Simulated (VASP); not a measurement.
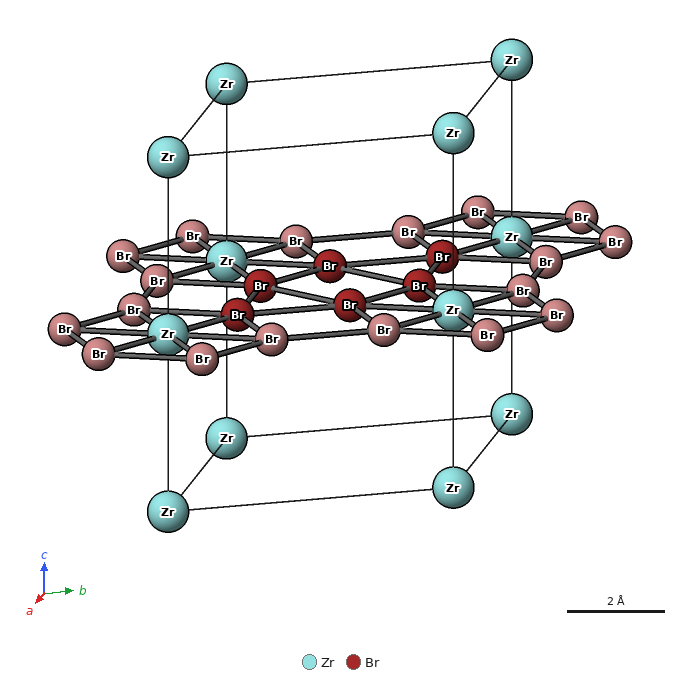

*The structure as given in the input (ball-and-stick view of the cell of the calculation, seen slightly off an axis; neighbours outside the cell are drawn fainter).*

ZrBr$_{3}$: geometry relaxation (part 1 of 7)

System: ZrBr$_{3}$ (P6/mmm, 8 atoms in the cell).
Method: Kohn-Sham DFT of a periodic cell, PBE, VASP PAW PBE potentials, recommended (VASP 6.6.1).

The structure was built on a prototype by a generator; it need not be a known phase. The run did not end well.

**INCAR**
```
SYSTEM = ZrBr3
PREC = Normal
ENCUT = 520
EDIFF = 1E-4
ISMEAR = 0
SIGMA = 0.15
LREAL = .FALSE.
LASPH = .TRUE.
NELM = 60
ALGO = Fast
ISIF = 3
LWAVE = .FALSE.
LCHARG = .FALSE.
GGA = PE
IBRION = 2
NSW = 24
EDIFFG = -0.08
```

**KPOINTS**
```
regular mesh
0
G
  3 3 2
  0 0 0
```

**POSCAR**
```
ZrBr3
1.0
    6.2208492700      0.0000000000      0.0000000000
   -3.1104246400      5.3874135000      0.0000000000
    0.0000000000      0.0000000000      7.5518450100
Zr Br
2 6
Direct
    0.0000000000      0.0000000000      0.0000000000
    0.0000000000      0.0000000000      0.5000000000
    0.2019957000      0.7980043000      0.5000000000
    0.2019957000      0.4039914000      0.5000000000
    0.5960086000      0.7980043000      0.5000000000
    0.7980043000      0.2019957000      0.5000000000
    0.7980043000      0.5960086000      0.5000000000
    0.4039914000      0.2019957000      0.5000000000
```

Launched with:
```bash
cat potpaw_PBE.64/Zr_sv/POTCAR potpaw_PBE.64/Br/POTCAR > POTCAR
mpirun -np 1 vasp_std > vasp.out
```

**OSZICAR**
```
N       E                     dE             d eps       ncg     rms          rms(c)
DAV:   1     0.678082361126E+03    0.67808E+03   -0.30620E+04   484   0.149E+03
DAV:   2     0.757878391567E+02   -0.60229E+03   -0.58678E+03   635   0.349E+02
DAV:   3     0.962476274433E+01   -0.66163E+02   -0.64641E+02   688   0.103E+02
DAV:   4     0.387393491663E+01   -0.57508E+01   -0.55218E+01   784   0.232E+01
DAV:   5     0.360739688605E+01   -0.26654E+00   -0.26308E+00   627   0.411E+00    0.866E+01
RMM:   6    -0.217636253407E+01   -0.57838E+01   -0.40580E+01   503   0.165E+01    0.419E+01
RMM:   7    -0.222240294115E+01   -0.46040E-01   -0.14940E+01   492   0.153E+01    0.456E+01
RMM:   8     0.169140284874E+01    0.39138E+01   -0.16548E+00   511   0.520E+00    0.134E+01
RMM:   9     0.776977819650E+01    0.60784E+01   -0.25968E+00   507   0.491E+00    0.550E+00
RMM:  10     0.755514110942E+01   -0.21464E+00   -0.33909E-01   607   0.168E+00    0.608E+00
RMM:  11     0.784725689639E+01    0.29212E+00   -0.33122E-01   543   0.188E+00    0.660E+00
RMM:  12     0.794119297041E+01    0.93936E-01   -0.13363E-01   623   0.748E-01    0.601E+00
RMM:  13     0.786512445494E+01   -0.76069E-01   -0.16075E+00   622   0.193E+00    0.671E+00
RMM:  14     0.814404558282E+01    0.27892E+00   -0.14319E-01   573   0.865E-01    0.310E+00
RMM:  15     0.816076405371E+01    0.16718E-01   -0.21779E-01   641   0.131E+00    0.301E+00
RMM:  16     0.816028239686E+01   -0.48166E-03   -0.97547E-02   559   0.525E-01    0.336E+00
RMM:  17     0.820604613956E+01    0.45764E-01   -0.33679E-01   783   0.198E+00    0.292E+00
RMM:  18     0.817178254375E+01   -0.34264E-01   -0.82138E-02   601   0.641E-01    0.285E+00
RMM:  19     0.785473643146E+01   -0.31705E+00   -0.13690E+00   854   0.367E+00    0.121E+01
RMM:  20     0.816832770443E+01    0.31359E+00   -0.27774E-01   776   0.205E+00    0.367E+00
RMM:  21     0.822677135578E+01    0.58444E-01   -0.78681E-02   665   0.911E-01    0.225E+00
RMM:  22     0.824906216573E+01    0.22291E-01   -0.35250E-02   572   0.431E-01    0.185E+00
RMM:  23     0.825537312601E+01    0.63110E-02   -0.45486E-02   662   0.708E-01    0.969E-01
RMM:  24     0.826140446311E+01    0.60313E-02   -0.34190E-02   596   0.308E-01    0.136E-01
RMM:  25     0.825978885232E+01   -0.16156E-02   -0.15232E-02   501   0.158E-01    0.141E-01
RMM:  26     0.825808768747E+01   -0.17012E-02   -0.13578E-02   407   0.112E-01    0.332E-01
RMM:  27     0.825764718403E+01   -0.44050E-03   -0.81834E-03   376   0.739E-02    0.218E-01
RMM:  28     0.825715645587E+01   -0.49073E-03   -0.61993E-03   368   0.757E-02    0.199E-01
RMM:  29     0.825689212274E+01   -0.26433E-03   -0.32458E-03   393   0.913E-02    0.179E-01
RMM:  30     0.825678098257E+01   -0.11114E-03   -0.27282E-03   314   0.445E-02    0.967E-02
RMM:  31     0.825660098198E+01   -0.18000E-03   -0.22899E-03   239   0.282E-02    0.420E-02
RMM:  32     0.825646249910E+01   -0.13848E-03   -0.14684E-03   222   0.252E-02    0.317E-02
RMM:  33     0.825631051438E+01   -0.15198E-03   -0.15700E-03   152   0.206E-02    0.118E-02
RMM:  34     0.825623202634E+01   -0.78488E-04   -0.74192E-04   148   0.199E-02
   1 F= 0.82562320E+01 E0= 0.83728858E+01  d E =0.825623E+01
       N       E                     dE             d eps       ncg     rms          rms(c)
DAV:   1    -0.775720090929E+03   -0.78398E+03   -0.14390E+04   742   0.443E+02    0.269E+02
RMM:   2    -0.640106963644E+02    0.71171E+03   -0.16869E+03   597   0.178E+02    0.106E+02
RMM:   3     0.518641973253E+02    0.11587E+03   -0.57702E+02   577   0.104E+02    0.121E+02
RMM:   4     0.337047554532E+02   -0.18159E+02   -0.13074E+02   587   0.566E+01    0.888E+01
RMM:   5     0.887979172618E+02    0.55093E+02   -0.10386E+02   598   0.414E+01    0.405E+01
RMM:   6     0.114904795306E+03    0.26107E+02   -0.48298E+01   619   0.358E+01    0.172E+01
RMM:   7     0.110399937617E+03   -0.45049E+01   -0.23632E+01   693   0.234E+01    0.208E+01
RMM:   8     0.112179102515E+03    0.17792E+01   -0.12572E+00   676   0.175E+01    0.134E+01
RMM:   9     0.119244723533E+03    0.70656E+01    0.14716E+01   623   0.211E+01    0.197E+01
RMM:  10     0.119340333009E+03    0.95609E-01   -0.16824E+01   645   0.183E+01    0.105E+01
RMM:  11     0.121249880556E+03    0.19095E+01    0.64677E+00   660   0.166E+01    0.416E+00
RMM:  12     0.123477153931E+03    0.22273E+01    0.16499E+01   669   0.152E+01    0.375E+00
RMM:  13     0.124189001879E+03    0.71185E+00    0.37324E+00   710   0.142E+01    0.296E+00
RMM:  14     0.124875224347E+03    0.68622E+00    0.51840E+00   667   0.139E+01    0.286E+00
RMM:  15     0.124088278309E+03   -0.78695E+00   -0.78463E+00   681   0.130E+01    0.202E+00
RMM:  16     0.124277984334E+03    0.18971E+00   -0.10046E+00   696   0.126E+01    0.221E+00
RMM:  17     0.123854162717E+03   -0.42382E+00   -0.52894E+00   744   0.121E+01    0.243E+00
RMM:  18     0.123461550378E+03   -0.39261E+00   -0.49761E+00   697   0.119E+01    0.369E+00
RMM:  19     0.123209078680E+03   -0.25247E+00   -0.41505E+00   704   0.115E+01    0.398E+00
RMM:  20     0.123245022010E+03    0.35943E-01   -0.13568E+00   673   0.113E+01    0.457E+00
RMM:  21     0.123099980306E+03   -0.14504E+00   -0.31555E+00   632   0.111E+01    0.493E+00
RMM:  22     0.123340252061E+03    0.24027E+00    0.12172E+00   637   0.110E+01    0.527E+00
RMM:  23     0.123303813083E+03   -0.36439E-01   -0.15583E+00   668   0.110E+01    0.568E+00
RMM:  24     0.124103317650E+03    0.79950E+00    0.69961E+00   630   0.109E+01    0.606E+00
RMM:  25     0.123808100801E+03   -0.29522E+00   -0.32482E+00   624   0.105E+01    0.669E+00
RMM:  26     0.123594130918E+03   -0.21397E+00   -0.10826E-02   733   0.103E+01    0.673E+00
RMM:  27     0.123032212997E+03   -0.56192E+00   -0.80520E+00   759   0.103E+01    0.750E+00
RMM:  28     0.123336397522E+03    0.30418E+00    0.22663E+00   641   0.990E+00    0.792E+00
RMM:  29     0.122750816796E+03   -0.58558E+00   -0.65965E+00   646   0.984E+00    0.829E+00
RMM:  30     0.122881948851E+03    0.13113E+00    0.15739E+00   736   0.964E+00    0.857E+00
RMM:  31     0.122389725452E+03   -0.49222E+00   -0.51063E+00   711   0.951E+00    0.868E+00
RMM:  32     0.122407707922E+03    0.17982E-01   -0.25058E-01   638   0.935E+00    0.914E+00
RMM:  33     0.122000469785E+03   -0.40724E+00   -0.59717E+00   653   0.921E+00    0.903E+00
RMM:  34     0.121745521613E+03   -0.25495E+00   -0.43279E+00   654   0.895E+00    0.922E+00
RMM:  35     0.120805206013E+03   -0.94032E+00   -0.10260E+01   614   0.879E+00    0.950E+00
RMM:  36     0.120802011437E+03   -0.31946E-02   -0.16476E+00   669   0.848E+00    0.952E+00
RMM:  37     0.120104447776E+03   -0.69756E+00   -0.75722E+00   624   0.843E+00    0.983E+00
RMM:  38     0.120236106220E+03    0.13166E+00    0.26531E-01   627   0.825E+00    0.976E+00
RMM:  39     0.119687227679E+03   -0.54888E+00   -0.60373E+00   598   0.819E+00    0.993E+00
RMM:  40     0.120267109478E+03    0.57988E+00    0.53881E+00   620   0.809E+00    0.101E+01
RMM:  41     0.119136357417E+03   -0.11308E+01   -0.11950E+01   590   0.800E+00    0.105E+01
RMM:  42     0.119385757084E+03    0.24940E+00    0.19414E+00   604   0.773E+00    0.106E+01
RMM:  43     0.118917577913E+03   -0.46818E+00   -0.60327E+00   618   0.768E+00    0.106E+01
RMM:  44     0.119218197048E+03    0.30062E+00    0.10365E+00   627   0.750E+00    0.105E+01
RMM:  45     0.119015906365E+03   -0.20229E+00   -0.42195E+00   657   0.746E+00    0.104E+01
RMM:  46     0.119570346762E+03    0.55444E+00    0.22369E+00   671   0.732E+00    0.101E+01
RMM:  47     0.119610554412E+03    0.40208E-01   -0.31446E+00   804   0.744E+00    0.104E+01
RMM:  48     0.119959905116E+03    0.34935E+00    0.16114E+00   651   0.710E+00    0.103E+01
RMM:  49     0.119845510146E+03   -0.11439E+00   -0.16621E+00   598   0.708E+00    0.103E+01
RMM:  50     0.120041140914E+03    0.19563E+00    0.18819E+00   587   0.702E+00    0.102E+01
RMM:  51     0.119813594359E+03   -0.22755E+00   -0.26490E+00   580   0.703E+00    0.103E+01
RMM:  52     0.120109268194E+03    0.29567E+00    0.10202E+00   631   0.696E+00    0.100E+01
RMM:  53     0.119965453013E+03   -0.14382E+00   -0.20134E+00   569   0.691E+00    0.101E+01
RMM:  54     0.119960886525E+03   -0.45665E-02   -0.62123E-01   582   0.682E+00    0.101E+01
RMM:  55     0.119739908704E+03   -0.22098E+00   -0.28194E+00   538   0.676E+00    0.101E+01
RMM:  56     0.119852707391E+03    0.11280E+00    0.70734E-01   547   0.666E+00    0.101E+01
RMM:  57     0.119749886262E+03   -0.10282E+00   -0.22003E+00   688   0.676E+00    0.102E+01
RMM:  58     0.119909517167E+03    0.15963E+00    0.10358E+00   563   0.659E+00    0.101E+01
RMM:  59     0.119747405196E+03   -0.16211E+00   -0.17688E+00   602   0.667E+00    0.103E+01
RMM:  60     0.119772575464E+03    0.25170E-01   -0.21416E-01   641   0.658E+00
   2 F= 0.11977258E+03 E0= 0.11979538E+03  d E =0.111516E+03
       N       E                     dE             d eps       ncg     rms          rms(c)
DAV:   1    -0.151561909306E+03   -0.27131E+03   -0.23270E+03   744   0.302E+01    0.325E+01
RMM:   2    -0.405251235082E+02    0.11104E+03   -0.27014E+02   529   0.534E+01    0.210E+01
RMM:   3     0.158713915084E+03    0.19924E+03   -0.15534E+02   579   0.626E+01    0.113E+01
RMM:   4     0.198086972648E+03    0.39373E+02   -0.82969E+00   715   0.369E+01    0.878E+00
RMM:   5     0.226567197720E+03    0.28480E+02    0.85287E+00   775   0.357E+01    0.397E+00
RMM:   6     0.228807823582E+03    0.22406E+01   -0.21233E+01   778   0.316E+01    0.240E+00
RMM:   7     0.224522090856E+03   -0.42857E+01   -0.45595E+01   776   0.284E+01    0.118E+00
RMM:   8     0.221678822329E+03   -0.28433E+01   -0.29081E+01   781   0.255E+01    0.201E+00
RMM:   9     0.219912868065E+03   -0.17660E+01   -0.18600E+01   803   0.237E+01    0.420E+00
RMM:  10     0.218545008721E+03   -0.13679E+01   -0.14397E+01   783   0.223E+01    0.685E+00
RMM:  11     0.217417560938E+03   -0.11274E+01   -0.11078E+01   792   0.215E+01    0.922E+00
RMM:  12     0.216264527360E+03   -0.11530E+01   -0.11952E+01   792   0.208E+01    0.113E+01
RMM:  13     0.215363443350E+03   -0.90108E+00   -0.91780E+00   795   0.202E+01    0.130E+01
RMM:  14     0.214555882671E+03   -0.80756E+00   -0.93166E+00   798   0.195E+01    0.140E+01
RMM:  15     0.214246415111E+03   -0.30947E+00   -0.40034E+00   800   0.189E+01    0.154E+01
RMM:  16     0.213896258410E+03   -0.35016E+00   -0.48220E+00   787   0.184E+01    0.167E+01
RMM:  17     0.213681701835E+03   -0.21456E+00   -0.28330E+00   766   0.179E+01    0.184E+01
RMM:  18     0.213373299199E+03   -0.30840E+00   -0.36919E+00   761   0.176E+01    0.200E+01
RMM:  19     0.213386095264E+03    0.12796E-01   -0.92991E-01   774   0.172E+01    0.213E+01
RMM:  20     0.213270592604E+03   -0.11550E+00   -0.30184E+00   783   0.168E+01    0.224E+01
RMM:  21     0.212934837505E+03   -0.33576E+00   -0.11836E+00   790   0.168E+01    0.248E+01
RMM:  22     0.212855425810E+03   -0.79412E-01   -0.97953E-01   787   0.166E+01    0.266E+01
RMM:  23     0.212809486711E+03   -0.45939E-01   -0.69428E-01   786   0.163E+01    0.278E+01
RMM:  24     0.212820898758E+03    0.11412E-01   -0.44681E-01   783   0.164E+01    0.286E+01
RMM:  25     0.212386113575E+03   -0.43479E+00   -0.20858E+00   802   0.162E+01    0.307E+01
RMM:  26     0.212374648409E+03   -0.11465E-01   -0.55745E-01   793   0.159E+01    0.323E+01
RMM:  27     0.212436529496E+03    0.61881E-01   -0.91050E-01   787   0.157E+01    0.335E+01
RMM:  28     0.212450719580E+03    0.14190E-01   -0.59544E-01   764   0.155E+01    0.348E+01
RMM:  29     0.212508299045E+03    0.57579E-01   -0.43160E-01   761   0.153E+01    0.361E+01
RMM:  30     0.212587451411E+03    0.79152E-01   -0.74284E-02   758   0.151E+01    0.374E+01
RMM:  31     0.212732173540E+03    0.14472E+00    0.23994E-01   764   0.149E+01    0.386E+01
RMM:  32     0.212741043920E+03    0.88704E-02   -0.72834E-01   760   0.148E+01    0.396E+01
RMM:  33     0.212749104313E+03    0.80604E-02   -0.70556E-01   758   0.146E+01    0.402E+01
RMM:  34     0.212692437079E+03   -0.56667E-01   -0.13150E+00   755   0.145E+01    0.410E+01
RMM:  35     0.212699839083E+03    0.74020E-02   -0.83182E-01   755   0.143E+01    0.415E+01
RMM:  36     0.212644882309E+03   -0.54957E-01   -0.11722E+00   752   0.142E+01    0.421E+01
RMM:  37     0.212542923211E+03   -0.10196E+00   -0.11392E+00   782   0.141E+01    0.426E+01
RMM:  38     0.212498231741E+03   -0.44691E-01   -0.12165E+00   752   0.139E+01    0.432E+01
RMM:  39     0.212590737027E+03    0.92505E-01   -0.98619E-01   761   0.138E+01    0.435E+01
RMM:  40     0.213210099364E+03    0.61936E+00   -0.25123E+00   801   0.137E+01    0.431E+01
RMM:  41     0.213423885407E+03    0.21379E+00   -0.22922E+00   797   0.133E+01    0.434E+01
RMM:  42     0.213445245799E+03    0.21360E-01   -0.19798E+00   784   0.131E+01    0.438E+01
RMM:  43     0.213423939724E+03   -0.21306E-01   -0.82411E-01   767   0.129E+01    0.443E+01
RMM:  44     0.213342570438E+03   -0.81369E-01   -0.12952E+00   751   0.128E+01    0.447E+01
RMM:  45     0.213328640524E+03   -0.13930E-01   -0.89045E-01   781   0.127E+01    0.449E+01
RMM:  46     0.213313370234E+03   -0.15270E-01   -0.10925E+00   772   0.126E+01    0.452E+01
RMM:  47     0.213509056483E+03    0.19569E+00   -0.22129E+00   787   0.125E+01    0.449E+01
RMM:  48     0.213501250036E+03   -0.78064E-02   -0.81723E-01   766   0.123E+01    0.453E+01
RMM:  49     0.213427144980E+03   -0.74105E-01   -0.58572E-01   768   0.122E+01    0.456E+01
RMM:  50     0.213383725192E+03   -0.43420E-01   -0.81526E-01   749   0.121E+01    0.460E+01
RMM:  51     0.213381021985E+03   -0.27032E-02   -0.10052E+00   779   0.120E+01    0.465E+01
RMM:  52     0.213470700074E+03    0.89678E-01   -0.21593E+00   780   0.119E+01    0.463E+01
RMM:  53     0.213409331041E+03   -0.61369E-01   -0.17253E-01   772   0.118E+01    0.468E+01
RMM:  54     0.213362166561E+03   -0.47164E-01   -0.10896E+00   749   0.117E+01    0.470E+01
RMM:  55     0.213356268450E+03   -0.58981E-02   -0.58796E-01   749   0.117E+01    0.473E+01
RMM:  56     0.213338457413E+03   -0.17811E-01   -0.10237E+00   749   0.116E+01    0.475E+01
RMM:  57     0.215173214938E+03    0.18348E+01   -0.10824E+01   860   0.131E+01    0.433E+01
RMM:  58     0.215044903463E+03   -0.12831E+00   -0.22658E+00   809   0.112E+01    0.433E+01
RMM:  59     0.214912381401E+03   -0.13252E+00   -0.28188E+00   786   0.109E+01    0.424E+01
RMM:  60     0.214847160772E+03   -0.65221E-01   -0.62988E-01   778   0.107E+01
   3 F= 0.21484716E+03 E0= 0.21485602E+03  d E =0.206591E+03
       N       E                     dE             d eps       ncg     rms          rms(c)
DAV:   1    -0.667383922474E+03   -0.88230E+03   -0.86162E+03   840   0.130E+02    0.195E+02
RMM:   2     0.372904274644E+03    0.10403E+04   -0.93933E+02   694   0.150E+02    0.579E+01
RMM:   3     0.990028143279E+03    0.61712E+03   -0.10076E+02   756   0.135E+02    0.505E+01
RMM:   4     0.136485194929E+04    0.37482E+03    0.57301E+01   764   0.121E+02    0.395E+01
RMM:   5     0.179772418915E+04    0.43287E+03   -0.52518E+01   820   0.143E+02    0.111E+02
RMM:   6     0.184019089588E+04    0.42467E+02    0.39866E+00   831   0.124E+02    0.142E+02
RMM:   7     0.185465798513E+04    0.14467E+02    0.47697E+01   836   0.108E+02    0.149E+02
RMM:   8     0.186236585523E+04    0.77079E+01    0.66653E+01   833   0.958E+01    0.278E+02
RMM:   9     0.189679524836E+04    0.34429E+02    0.24912E+01   817   0.159E+02    0.484E+02
RMM:  10     0.193722887412E+04    0.40434E+02    0.11812E+02   834   0.127E+02    0.355E+02
RMM:  11     0.196603423360E+04    0.28805E+02    0.12835E+02   836   0.110E+02    0.197E+02
RMM:  12     0.197942942875E+04    0.13395E+02    0.71237E+01   827   0.100E+02    0.236E+01
RMM:  13     0.199015366176E+04    0.10724E+02    0.10150E+02   839   0.922E+01    0.962E+00
RMM:  14     0.200158101642E+04    0.11427E+02    0.10953E+02   821   0.881E+01    0.850E+00
RMM:  15     0.201405920850E+04    0.12478E+02    0.12150E+02   840   0.857E+01    0.700E+00
RMM:  16     0.202562769575E+04    0.11568E+02    0.11257E+02   817   0.843E+01    0.397E+01
RMM:  17     0.203770950993E+04    0.12082E+02    0.11503E+02   840   0.812E+01    0.240E+01
RMM:  18     0.204988436622E+04    0.12175E+02    0.11706E+02   838   0.794E+01    0.197E+01
RMM:  19     0.206105003108E+04    0.11166E+02    0.10641E+02   832   0.778E+01    0.888E+00
RMM:  20     0.207096488253E+04    0.99149E+01    0.94070E+01   840   0.764E+01    0.737E+00
RMM:  21     0.207968953610E+04    0.87247E+01    0.83718E+01   819   0.752E+01    0.501E+00
RMM:  22     0.208661331176E+04    0.69238E+01    0.63997E+01   831   0.739E+01    0.788E+00
RMM:  23     0.209151117272E+04    0.48979E+01    0.44656E+01   801   0.723E+01    0.114E+01
RMM:  24     0.209636868799E+04    0.48575E+01    0.47081E+01   805   0.712E+01    0.140E+01
RMM:  25     0.209826362480E+04    0.18949E+01    0.17741E+01   804   0.699E+01    0.167E+01
RMM:  26     0.210298032325E+04    0.47167E+01    0.41455E+01   842   0.688E+01    0.178E+01
RMM:  27     0.210653314990E+04    0.35528E+01    0.32690E+01   812   0.680E+01    0.202E+01
RMM:  28     0.210810435452E+04    0.15712E+01    0.14937E+01   814   0.666E+01    0.222E+01
RMM:  29     0.211048046691E+04    0.23761E+01    0.22437E+01   810   0.664E+01    0.249E+01
RMM:  30     0.211097744831E+04    0.49698E+00    0.10118E+01   790   0.644E+01    0.279E+01
RMM:  31     0.211420716288E+04    0.32297E+01    0.25640E+01   837   0.643E+01    0.306E+01
RMM:  32     0.211461770638E+04    0.41054E+00   -0.41798E-01   834   0.634E+01    0.345E+01
RMM:  33     0.211728960994E+04    0.26719E+01    0.22922E+01   838   0.630E+01    0.379E+01
RMM:  34     0.211816812925E+04    0.87852E+00    0.45702E+00   818   0.619E+01    0.415E+01
RMM:  35     0.212050350300E+04    0.23354E+01    0.26355E+01   841   0.614E+01    0.430E+01
RMM:  36     0.212103591580E+04    0.53241E+00    0.71712E+00   811   0.602E+01    0.450E+01
RMM:  37     0.212244149265E+04    0.14056E+01    0.11303E+01   824   0.588E+01    0.475E+01
RMM:  38     0.212298170866E+04    0.54022E+00    0.55715E+00   804   0.586E+01    0.505E+01
RMM:  39     0.212340656267E+04    0.42485E+00    0.34151E+00   786   0.579E+01    0.533E+01
RMM:  40     0.212362864150E+04    0.22208E+00    0.35196E+00   784   0.572E+01    0.562E+01
RMM:  41     0.212400682295E+04    0.37818E+00    0.29062E+00   786   0.567E+01    0.589E+01
RMM:  42     0.212399023906E+04   -0.16584E-01   -0.30069E-01   786   0.557E+01    0.616E+01
RMM:  43     0.212427642306E+04    0.28618E+00    0.13389E+00   787   0.551E+01    0.637E+01
RMM:  44     0.212448363289E+04    0.20721E+00    0.84889E-01   788   0.546E+01    0.657E+01
RMM:  45     0.212460425509E+04    0.12062E+00    0.58717E-01   788   0.540E+01    0.681E+01
RMM:  46     0.212454202343E+04   -0.62232E-01   -0.13799E+00   790   0.533E+01    0.715E+01
RMM:  47     0.212699395628E+04    0.24519E+01    0.87058E+00   820   0.527E+01    0.812E+01
RMM:  48     0.212777169214E+04    0.77774E+00    0.70302E+00   827   0.523E+01    0.838E+01
```

The PBE cell relaxation behind this (8 atoms in its input) was stopped at its time limit after 68 min of wall time on one MPI rank of Intel Xeon Platinum 8259CL (Skylake/Cascade Lake). The host was shared, so the time is rough.
